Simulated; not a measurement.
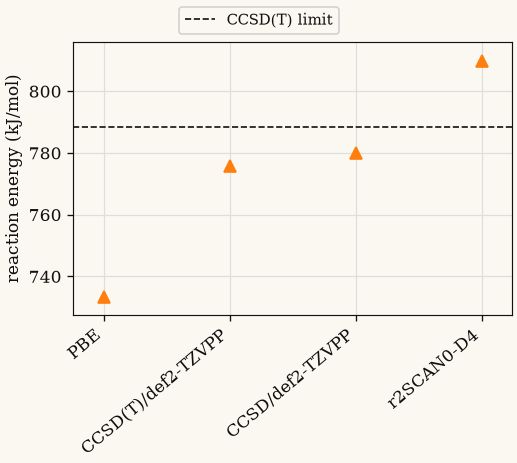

Electronic reaction energy of C₂H₈O₂Si (CC[SiH](O)O) → H₂O₂ (OO) + C₂H₆Si (CC[SiH]) [singlet] (SMILES in brackets) at several levels (functionals in def2-TZVPP unless a basis is named), isolated molecules at PBE0-D4 triple-zeta geometries, minima by their frequencies, no zero-point or thermal terms. The line is frozen-core CCSD(T) at the basis limit (MP2 extrapolated from triple and quadruple zeta, plus CCSD(T) less MP2 in a smaller set). No dispersion term is added to PBE. The distance of CCSD(T)/def2-TZVPP and CCSD/def2-TZVPP to the limit includes basis error. The limit lies 12.6 kJ/mol from CCSD(T)/def2-TZVPP, so the line itself is uncertain by a part of that.

Q: Which level comes closest to the line (CCSD(T) limit), and which misses most?

A: Closest CCSD/def2-TZVPP (779.9 kJ/mol), against 788.5 kJ/mol; farthest PBE (733.5 kJ/mol).

Q: What do zero-point energy and temperature add?

A: Zero-point change −14.2 kJ/mol; at 298.15 K and 1 bar the CCSD(T) limit plus thermal terms gives an enthalpy of reaction of 778.2 and a free energy of 729.1 kJ/mol (harmonic PBE0-D4 modes, ideal gas).

Caveats: one conformer of each flexible molecule.
